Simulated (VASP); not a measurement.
# K: convergence with the k-mesh and plane-wave cutoff

Aim: find how far the k-mesh and plane-wave cutoff must be pushed for K, and what that costs. The series runs use r2SCAN. The k-mesh tried: 2 2 2; 3 3 3; 4 4 4; 5 5 5; 7 7 7; 9 9 9; 11 11 11. The plane-wave cutoff tried: ENCUT = 160; ENCUT = 190; ENCUT = 230; ENCUT = 260; ENCUT = 300; ENCUT = 340; ENCUT = 410; ENCUT = 520. The start is a cell from a database of measured crystal structures.

Main program and level: VASP 6.6.1; r2SCAN; plane waves and PAW (K_sv).

The database entry behind the starting cell lists a temperature near 5 K, so it need not match the best structure at ambient conditions.

## 1. Set-up

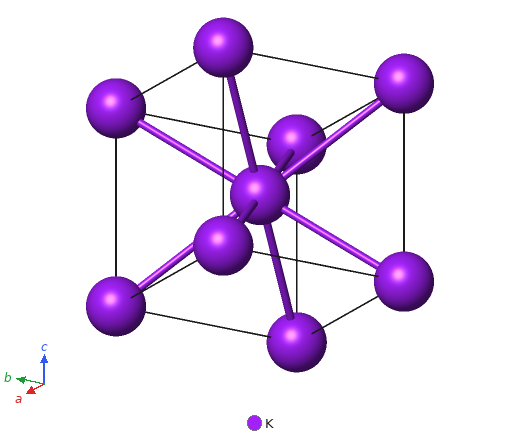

The starting structure, seen from a free direction (potassium purple). This picture shows the conventional cell, with its axes. Some periodic images of atoms are drawn too.

As a file:

```cif
data_structure
_symmetry_space_group_name_H-M 'P 1'
_symmetry_Int_Tables_number 1
_cell_length_a 4.5250
_cell_length_b 4.5250
_cell_length_c 4.5250
_cell_angle_alpha 109.471
_cell_angle_beta 109.471
_cell_angle_gamma 109.471
_cell_volume 71.32
loop_
_atom_site_label
_atom_site_type_symbol
_atom_site_fract_x
_atom_site_fract_y
_atom_site_fract_z
_atom_site_occupancy
K1 K 0.00000 0.00000 0.00000 1
```

## 2. K-mesh: 2 2 2

The sum over the zone converges with the mesh, fast for insulators and slowly for metals. r2SCAN adds the kinetic-energy density, costs more than a GGA and is run with LASPH.

Contents of INCAR:

```
SYSTEM = K
PREC = Accurate
ENCUT = 400
EDIFF = 1E-06
NELM = 100
ISMEAR = -1
SIGMA = 0.05
LREAL = .FALSE.
ALGO = Normal
METAGGA = R2SCAN
LASPH = .TRUE.
NBANDS = 10
LORBIT = 11
LWAVE = .FALSE.
LCHARG = .FALSE.
NCORE = 2
ISIF = 2
```

Contents of POSCAR:

```
K
1.0
   -2.6125000000      2.6125000000      2.6125000000
    2.6125000000     -2.6125000000      2.6125000000
    2.6125000000      2.6125000000     -2.6125000000
K
1
Direct
    0.0000000000      0.0000000000      0.0000000000
```

Contents of KPOINTS:

```
Automatic mesh
0
Gamma
2 2 2
0 0 0
```

Potentials, in the order of the species: K_sv (PBE family, release 64).

Started as:

```console
$ mpirun -np 2 vasp_std
```

What it wrote:

```text
[banner, memory and clock lines left out]
running    2 mpi-ranks, on    1 nodes
 distrk:  each k-point on    2 cores,    1 groups
 distr:  one band on    2 cores,    1 groups

 POSCAR found type information on POSCAR K
 POSCAR found :  1 types and       1 ions
|                                                                             |
|               ----> ADVICE to this user running VASP <----                  |
|                                                                             |
|     You enforced a specific xc type in the INCAR file but a different       |
|     [... a line on the potential file left out ...]
|     I HOPE YOU KNOW WHAT YOU ARE DOING!                                     |
|                                                                             |

 LDA part: xc-table for (None), standard interpolation
 POSCAR, INCAR and KPOINTS ok, starting setup
 FFT: planning ... GRIDC
 FFT: planning ... GRID_SOFT
 FFT: planning ... GRID
 WAVECAR not read
 entering main loop
       N       E                     dE             d eps       ncg     rms          rms(c)
DAV:   1     0.124583106629E+02    0.12458E+02   -0.31573E+03    68   0.553E+02
DAV:   2    -0.684883870622E+01   -0.19307E+02   -0.19155E+02    68   0.146E+02
DAV:   3    -0.782188887580E+01   -0.97305E+00   -0.94946E+00    86   0.167E+01
DAV:   4    -0.785676483895E+01   -0.34876E-01   -0.34865E-01   102   0.393E+00
DAV:   5    -0.785740317981E+01   -0.63834E-03   -0.63823E-03    82   0.346E-01    0.216E+00
DAV:   6    -0.533443651678E+01    0.25230E+01   -0.14785E+00    68   0.840E+00    0.762E-01
DAV:   7    -0.533580333096E+01   -0.13668E-02   -0.32733E-02    78   0.146E+00    0.553E-01
DAV:   8    -0.534010221691E+01   -0.42989E-02   -0.87201E-03    76   0.615E-01    0.266E-01
DAV:   9    -0.534018066356E+01   -0.78447E-04   -0.15584E-04    84   0.747E-02    0.180E-01
DAV:  10    -0.534063457821E+01   -0.45391E-03   -0.18388E-03    64   0.199E-01    0.860E-02
DAV:  11    -0.534071081347E+01   -0.76235E-04   -0.13415E-04    70   0.526E-02    0.156E-02
DAV:  12    -0.534072976080E+01   -0.18947E-04   -0.46760E-05    80   0.298E-02    0.614E-03
DAV:  13    -0.534073568022E+01   -0.59194E-05   -0.10895E-05    64   0.214E-02    0.468E-03
DAV:  14    -0.534073613586E+01   -0.45565E-06   -0.19449E-06    68   0.662E-03
   1 F= -.53407361E+01 E0= -.53073565E+01  d E =-.667592E-01
```

Elapsed: 6 s, on 2 MPI ranks of Intel Xeon Platinum 8488C (Sapphire Rapids), shared host; peak memory 0.26 GiB.

Lines that name or quote the potential files are left out of all logs, and their timing lines are given in words.

OUTCAR, selected parts (step 2):

```text
ion  position               nearest neighbor table
   1  0.000  0.000  0.000-

  LATTYP: Found a body centered cubic cell.
 ALAT       =     5.2250000000

 Subroutine GETGRP returns: Found 48 space group operations
 (whereof 48 operations were pure point group operations)

The static configuration has the point symmetry O_h .

 Found      3 irreducible k-points:

   k-points           NKPTS =      3   k-points in BZ     NKDIM =      3   number of bands    NBANDS=     10

   dimension x,y,z NGX =    30 NGY =   30 NGZ =   30
   dimension x,y,z NGXF=    60 NGYF=   60 NGZF=   60

   ENCUT  =  400.0 eV  29.40 Ry    5.42 a.u.   7.38  7.38  7.38*2*pi/ulx,y,z

   NELECT =       9.0000    total number of electrons

 k-points in reciprocal lattice and weights: Automatic mesh
   0.00000000  0.00000000  0.00000000       0.125
   0.50000000  0.00000000  0.00000000       0.750
   0.50000000  0.50000000  0.50000000       0.125

 average (electrostatic) potential at core
       1 -42.9670

 E-fermi :   0.6121

 k-point     1 :       0.0000    0.0000    0.0000
  band No.  band energies     occupation
      1     -33.5364      2.00000
      2     -16.2149      2.00000
      3     -16.2149      2.00000
      4     -16.2149      2.00000
      5      -2.2139      2.00000
      6       4.7611      0.00000
      7       4.7611      0.00000
      8       4.7611      0.00000
      9       5.7773      0.00000
     10       5.7773      0.00000

 k-point     2 :       0.5000    0.0000    0.0000
  band No.  band energies     occupation
      1     -33.5316      2.00000
      2     -16.2905      2.00000
      3     -16.2401      2.00000
      4     -16.2147      2.00000
      5       0.6224      0.89746
      6       0.7580      0.10254
      7       3.4810      0.00000
      8       5.4699      0.00000
      9       6.3129      0.00000
     10       6.4804      0.00000

 k-point     3 :       0.5000    0.5000    0.5000
  band No.  band energies     occupation
      1     -33.5278      2.00000
      2     -16.2691      2.00000
      3     -16.2691      2.00000
      4     -16.2690      2.00000
      5       1.8337      0.00000
      6       1.8337      0.00000
      7       3.8519      0.00000
      8       3.8519      0.00000
      9       3.8519      0.00000
    ...

  Total        0.1898049      0.1898049      0.1898049      0.0000000      0.0000000      0.0000000
  in kB        4.2637245      4.2637245      4.2637245      0.0000000      0.0000000      0.0000000
  external PRESSURE =       4.2637245 kB  Pullay stress =       0.0000000 kB

  energy-cutoff  :      400.00
  volume of cell :       71.32
      direct lattice vectors                 reciprocal lattice vectors
    -2.612500000  2.612500000  2.612500000     0.000000000  0.191387560  0.191387560
     2.612500000 -2.612500000  2.612500000     0.191387560  0.000000000  0.191387560
     2.612500000  2.612500000 -2.612500000     0.191387560  0.191387560  0.000000000

 POSITION                                       TOTAL-FORCE (eV/Angst)
 -----------------------------------------------------------------------------------
      0.00000      0.00000      0.00000         0.000000      0.000000      0.000000
 -----------------------------------------------------------------------------------
    total drift:                               -0.000000     -0.000000      0.000000

  FREE ENERGIE OF THE ION-ELECTRON SYSTEM (eV)
  ---------------------------------------------------
  free  energy   TOTEN  =        -5.3407361359 eV

  energy  without entropy=       -5.2739769591  energy(sigma->0) =       -5.30735655

 total charge
# of ion       s       p       d       tot
------------------------------------------
    1        1.983   5.637   0.032   7.651
```

This run has no spin polarisation. Its electron count is odd, so without a moment it is a metal by construction. The PAW data sets were made with PBE, which is usual practice but a small mismatch for other functionals.

This step gave:

```yaml
scf_cycles: 14
electrons: 9
bands: 10
irreducible_k_points: 3
symmetry_operations: 48
free_energy_toten: -5.341 eV
energy_at_zero_smearing: -5.307 eV
fermi_energy: 0.6121 eV
pressure: 0.4264 GPa
metallic: yes
```

The series starts at -5.3074 eV an atom and 0.43 GPa, after 14 cycles in 6 s.

## 3. K-mesh: 3 3 3

Changes to INCAR since step 2:

```diff
@@ -15,3 +15,3 @@
 LCHARG = .FALSE.
-NCORE = 2
+KPAR = 2
 ISIF = 2
```

POSCAR is that of step 2.

Contents of KPOINTS:

```
Automatic mesh
0
Gamma
3 3 3
0 0 0
```

Started as:

```console
$ mpirun -np 2 vasp_std
```

What it wrote:

```text
[banner, memory and clock lines left out]
running    2 mpi-ranks, on    1 nodes
[...]
[... a notice as in an earlier step ...]

 LDA part: xc-table for (None), standard interpolation
 POSCAR, INCAR and KPOINTS ok, starting setup
[...]
entering main loop
       N       E                     dE             d eps       ncg     rms          rms(c)
DAV:   1     0.468131925169E+02    0.46813E+02   -0.33200E+03    80   0.578E+02
DAV:   2    -0.601815519897E+01   -0.52831E+02   -0.51875E+02    88   0.199E+02
DAV:   3    -0.841862232884E+01   -0.24005E+01   -0.23945E+01   134   0.364E+01
DAV:   4    -0.847612947513E+01   -0.57507E-01   -0.57488E-01   100   0.502E+00
[...]
DAV:   9    -0.610884956695E+01   -0.21922E-04   -0.14878E-04   106   0.102E-01    0.381E-02
DAV:  10    -0.610897037206E+01   -0.12081E-03   -0.18143E-04    84   0.111E-01    0.729E-03
DAV:  11    -0.610897093930E+01   -0.56724E-06   -0.13077E-06   114   0.104E-02
   1 F= -.61089709E+01 E0= -.61057839E+01  d E =-.637413E-02
```

Wall time 6.2 s (2 MPI ranks); peak memory 0.29 GiB.

Parts of OUTCAR (step 3):

```text
  Total        0.0678927      0.0678927      0.0678927      0.0000000     -0.0000000      0.0000000
  in kB        1.5251228      1.5251228      1.5251228      0.0000000     -0.0000000      0.0000000
  external PRESSURE =       1.5251228 kB  Pullay stress =       0.0000000 kB

 POSITION                                       TOTAL-FORCE (eV/Angst)
 -----------------------------------------------------------------------------------
      0.00000      0.00000      0.00000         0.000000     -0.000000     -0.000000
 -----------------------------------------------------------------------------------
    total drift:                               -0.000000     -0.000000      0.000000

  FREE ENERGIE OF THE ION-ELECTRON SYSTEM (eV)
  ---------------------------------------------------
  free  energy   TOTEN  =        -6.1089709393 eV

  energy  without entropy=       -6.1025968054  energy(sigma->0) =       -6.10578387

[... 1 part as in an earlier step ...]

[... 2 further parts left out ...]
[key lines of the parts left out:]
E-fermi :   0.1788
```

Against the run before the energy moves by -798.43 meV an atom and the pressure by -0.27 GPa, after 11 cycles in 6.2 s.

## 4. K-mesh: 4 4 4

INCAR is that of step 3.

POSCAR is that of step 3.

Contents of KPOINTS:

```
Automatic mesh
0
Gamma
4 4 4
0 0 0
```

Started as:

```console
$ mpirun -np 2 vasp_std
```

What it wrote:

```text
[... set-up lines as in an earlier step ...]
 entering main loop
       N       E                     dE             d eps       ncg     rms          rms(c)
DAV:   1     0.322037586330E+02    0.32204E+02   -0.33001E+03   160   0.584E+02
DAV:   2    -0.677989853929E+01   -0.38984E+02   -0.38528E+02   174   0.184E+02
DAV:   3    -0.827882621609E+01   -0.14989E+01   -0.14952E+01   250   0.288E+01
DAV:   4    -0.831415506749E+01   -0.35329E-01   -0.35320E-01   218   0.412E+00
[...]
DAV:   9    -0.594865120621E+01   -0.15234E-03   -0.18676E-04   228   0.130E-01    0.336E-02
DAV:  10    -0.594873324308E+01   -0.82037E-04   -0.12845E-04   174   0.964E-02    0.508E-03
DAV:  11    -0.594873370408E+01   -0.46101E-06   -0.17604E-06   240   0.114E-02
   1 F= -.59487337E+01 E0= -.59358019E+01  d E =-.258636E-01
```

Wall time 8 s (2 MPI ranks); peak memory 0.29 GiB.

From OUTCAR (step 4):

```text
  Total        0.1599853      0.1599853      0.1599853      0.0000000      0.0000000      0.0000000
  in kB        3.5938641      3.5938641      3.5938641      0.0000000      0.0000000      0.0000000
  external PRESSURE =       3.5938641 kB  Pullay stress =       0.0000000 kB

 POSITION                                       TOTAL-FORCE (eV/Angst)
 -----------------------------------------------------------------------------------
      0.00000      0.00000      0.00000         0.000000     -0.000000      0.000000
 -----------------------------------------------------------------------------------
    total drift:                               -0.000000     -0.000000      0.000000

  FREE ENERGIE OF THE ION-ELECTRON SYSTEM (eV)
  ---------------------------------------------------
  free  energy   TOTEN  =        -5.9487337041 eV

  energy  without entropy=       -5.9228701098  energy(sigma->0) =       -5.93580191

[... 1 part as in an earlier step ...]

[... 2 further parts left out ...]
[key lines of the parts left out:]
E-fermi :  -0.0306
```

Against the run before the energy moves by +169.98 meV an atom and the pressure by +0.21 GPa, after 11 cycles in 8 s.

## 5. K-mesh: 5 5 5

INCAR is that of step 4.

POSCAR is that of step 4.

Contents of KPOINTS:

```
Automatic mesh
0
Gamma
5 5 5
0 0 0
```

Started as:

```console
$ mpirun -np 2 vasp_std
```

What it wrote:

```text
[... set-up lines as in an earlier step ...]
 entering main loop
       N       E                     dE             d eps       ncg     rms          rms(c)
DAV:   1     0.265121140522E+02    0.26512E+02   -0.30988E+03   200   0.564E+02
DAV:   2    -0.723235225506E+01   -0.33744E+02   -0.33460E+02   216   0.180E+02
DAV:   3    -0.835032612298E+01   -0.11180E+01   -0.11139E+01   344   0.225E+01
DAV:   4    -0.838357847827E+01   -0.33252E-01   -0.33239E-01   272   0.317E+00
[...]
DAV:   9    -0.601229510340E+01   -0.89409E-04   -0.20323E-04   318   0.119E-01    0.363E-02
DAV:  10    -0.601240284423E+01   -0.10774E-03   -0.16264E-04   212   0.109E-01    0.782E-03
DAV:  11    -0.601240359676E+01   -0.75253E-06   -0.15173E-06   264   0.103E-02
   1 F= -.60124036E+01 E0= -.60064219E+01  d E =-.119634E-01
```

Elapsed: 8.8 s, on 2 MPI ranks; peak memory 0.29 GiB.

Parts of OUTCAR (step 5):

```text
  Total        0.1162709      0.1162709      0.1162709      0.0000000     -0.0000000      0.0000000
  in kB        2.6118765      2.6118765      2.6118765      0.0000000     -0.0000000      0.0000000
  external PRESSURE =       2.6118765 kB  Pullay stress =       0.0000000 kB

  FREE ENERGIE OF THE ION-ELECTRON SYSTEM (eV)
  ---------------------------------------------------
  free  energy   TOTEN  =        -6.0124035968 eV

  energy  without entropy=       -6.0004402157  energy(sigma->0) =       -6.00642191

[... 2 parts as in an earlier step ...]

[... 2 further parts left out ...]
[key lines of the parts left out:]
E-fermi :   0.0447
```

Against the run before the energy moves by -70.62 meV an atom and the pressure by -0.10 GPa, after 11 cycles in 8.8 s.

## 6. K-mesh: 7 7 7

INCAR is that of step 5.

POSCAR is that of step 5.

Contents of KPOINTS:

```
Automatic mesh
0
Gamma
7 7 7
0 0 0
```

Started as:

```console
$ mpirun -np 2 vasp_std
```

What it wrote:

```text
[... set-up lines as in an earlier step ...]
 entering main loop
       N       E                     dE             d eps       ncg     rms          rms(c)
DAV:   1     0.276907845119E+02    0.27691E+02   -0.33986E+03   400   0.594E+02
DAV:   2    -0.702973205919E+01   -0.34721E+02   -0.34378E+02   436   0.178E+02
DAV:   3    -0.836410089430E+01   -0.13344E+01   -0.13292E+01   686   0.236E+01
DAV:   4    -0.838242758478E+01   -0.18327E-01   -0.18321E-01   570   0.310E+00
[...]
DAV:   9    -0.601211047153E+01   -0.95710E-04   -0.15047E-04   626   0.111E-01    0.354E-02
DAV:  10    -0.601221474999E+01   -0.10428E-03   -0.15810E-04   422   0.107E-01    0.643E-03
DAV:  11    -0.601221520256E+01   -0.45257E-06   -0.18234E-06   590   0.106E-02
   1 F= -.60122152E+01 E0= -.60089811E+01  d E =-.646818E-02
```

Wall time 13 s (2 MPI ranks); peak memory 0.3 GiB; 25 s of CPU time.

OUTCAR, selected parts (step 6):

```text
  Total        0.1153960      0.1153960      0.1153960     -0.0000000      0.0000000     -0.0000000
  in kB        2.5922225      2.5922225      2.5922225     -0.0000000      0.0000000     -0.0000000
  external PRESSURE =       2.5922225 kB  Pullay stress =       0.0000000 kB

  FREE ENERGIE OF THE ION-ELECTRON SYSTEM (eV)
  ---------------------------------------------------
  free  energy   TOTEN  =        -6.0122152026 eV

  energy  without entropy=       -6.0057470251  energy(sigma->0) =       -6.00898111

[... 2 parts as in an earlier step ...]

[... 2 further parts left out ...]
[key lines of the parts left out:]
E-fermi :  -0.0155
```

Against the run before the energy moves by -2.56 meV an atom while the pressure stays within 0.01 GPa, after 11 cycles in 13 s.

## 7. K-mesh: 9 9 9

INCAR is that of step 6.

POSCAR is that of step 6.

Contents of KPOINTS:

```
Automatic mesh
0
Gamma
9 9 9
0 0 0
```

Started as:

```console
$ mpirun -np 2 vasp_std
```

What it wrote:

```text
[... set-up lines as in an earlier step ...]
 entering main loop
       N       E                     dE             d eps       ncg     rms          rms(c)
DAV:   1     0.337820141099E+02    0.33782E+02   -0.33298E+03   700   0.590E+02
DAV:   2    -0.693577549327E+01   -0.40718E+02   -0.40318E+02   772   0.184E+02
DAV:   3    -0.830594643063E+01   -0.13702E+01   -0.13639E+01  1098   0.265E+01
DAV:   4    -0.838169484798E+01   -0.75748E-01   -0.75385E-01   988   0.477E+00
[...]
DAV:   9    -0.601325093860E+01   -0.11430E-03   -0.17455E-04  1162   0.119E-01    0.356E-02
DAV:  10    -0.601334931930E+01   -0.98381E-04   -0.14185E-04   770   0.102E-01    0.648E-03
DAV:  11    -0.601334976543E+01   -0.44613E-06   -0.89494E-07  1064   0.976E-03
   1 F= -.60133498E+01 E0= -.60109698E+01  d E =-.475984E-02
```

The job ended after 20 s (2 MPI ranks; peak memory 0.3 GiB; 39 s of CPU time).

From OUTCAR (step 7):

```text
  Total        0.1153886      0.1153886      0.1153886      0.0000000      0.0000000      0.0000000
  in kB        2.5920572      2.5920572      2.5920572      0.0000000      0.0000000      0.0000000
  external PRESSURE =       2.5920572 kB  Pullay stress =       0.0000000 kB

  FREE ENERGIE OF THE ION-ELECTRON SYSTEM (eV)
  ---------------------------------------------------
  free  energy   TOTEN  =        -6.0133497654 eV

  energy  without entropy=       -6.0085899288  energy(sigma->0) =       -6.01096985

[... 2 parts as in an earlier step ...]

[... 2 further parts left out ...]
[key lines of the parts left out:]
E-fermi :   0.0060
```

Against the run before the energy moves by -1.99 meV an atom while the pressure stays within 0.01 GPa, after 11 cycles in 20 s.

## 8. K-mesh: 11 11 11

INCAR is that of step 7.

POSCAR is that of step 7.

Contents of KPOINTS:

```
Automatic mesh
0
Gamma
11 11 11
0 0 0
```

Started as:

```console
$ mpirun -np 2 vasp_std
```

What it wrote:

```text
[... set-up lines as in an earlier step ...]
 entering main loop
       N       E                     dE             d eps       ncg     rms          rms(c)
DAV:   1     0.317030429011E+02    0.31703E+02   -0.32693E+03  1128   0.581E+02
DAV:   2    -0.694013448065E+01   -0.38643E+02   -0.38043E+02  1204   0.183E+02
DAV:   3    -0.832901610212E+01   -0.13889E+01   -0.13796E+01  1824   0.262E+01
DAV:   4    -0.838154949628E+01   -0.52533E-01   -0.52434E-01  1542   0.399E+00
[...]
DAV:   9    -0.601147729905E+01   -0.10029E-03   -0.17687E-04  1860   0.116E-01    0.362E-02
DAV:  10    -0.601157828877E+01   -0.10099E-03   -0.15649E-04  1218   0.104E-01    0.610E-03
DAV:  11    -0.601157888766E+01   -0.59889E-06   -0.21740E-06  1694   0.110E-02
   1 F= -.60115789E+01 E0= -.60090998E+01  d E =-.495823E-02
```

Wall time 29 s (2 MPI ranks); peak memory 0.32 GiB; 57 s of CPU time.

From OUTCAR (step 8):

```text
  Total        0.1167375      0.1167375      0.1167375     -0.0000000      0.0000000     -0.0000000
  in kB        2.6223591      2.6223591      2.6223591     -0.0000000      0.0000000     -0.0000000
  external PRESSURE =       2.6223591 kB  Pullay stress =       0.0000000 kB

 POSITION                                       TOTAL-FORCE (eV/Angst)
 -----------------------------------------------------------------------------------
      0.00000      0.00000      0.00000        -0.000000      0.000000      0.000000
 -----------------------------------------------------------------------------------
    total drift:                               -0.000000     -0.000000      0.000000

  FREE ENERGIE OF THE ION-ELECTRON SYSTEM (eV)
  ---------------------------------------------------
  free  energy   TOTEN  =        -6.0115788877 eV

  energy  without entropy=       -6.0066206548  energy(sigma->0) =       -6.00909977

[... 1 part as in an earlier step ...]

[... 2 further parts left out ...]
[key lines of the parts left out:]
E-fermi :   0.0233
```

Against the run before the energy moves by +1.87 meV an atom while the pressure stays within 0.01 GPa, after 11 cycles in 29 s.

(Part 1 of 3 ends here.)

[Lines on the potential files, build, host, timing and source positions are cut from VASP's logs without a mark.]

[Logs are printed without paths, hosts, clocks, repeated set-up lines and the standing remarks that a program may print on its own settings, such as how far it seeks lower states.]

[Hosts, paths, dates, database ids (printed as entryN), source tags and the programs' standing remarks are cut or masked in the printed files.]

[A measured line is paired with the nearest computed mode of its activity, which favours agreement.]

[In band tables of VASP the shares of atoms and orbitals are scaled to a sum of 1 inside the atoms' spheres.]
